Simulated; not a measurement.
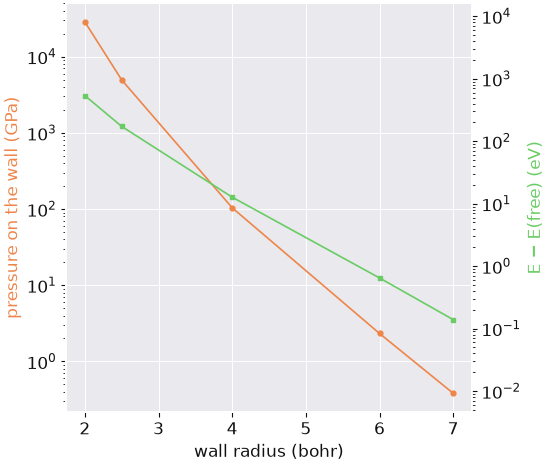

The Db⁺ ion; electrons: [Rn] 5f14 6d2 7s2 (high spin). It is put inside a hard spherical wall of varying radius. Method: scalar-relativistic Kohn-Sham, PBE, spin-polarised, spherical densities, finite nucleus; computed with the in-house radial solver. The plot shows the pressure on the wall (left axis) and the energy above the free species (right axis).

How do pressure and energy grow as the wall closes in?

The pressure grows from 0.38 GPa at 7 bohr through 100 GPa at 4 bohr to 29000 GPa at 2 bohr, and the energy above the free species from 0.139 eV through 12.7 eV to 537.1 eV. The pressure is −dE/dV with V = 4πR³/3.

Run times: 8 timed runs behind this needed 0.26 to 0.3 s of wall time each (median 0.28 s), on one thread (processor not recorded).
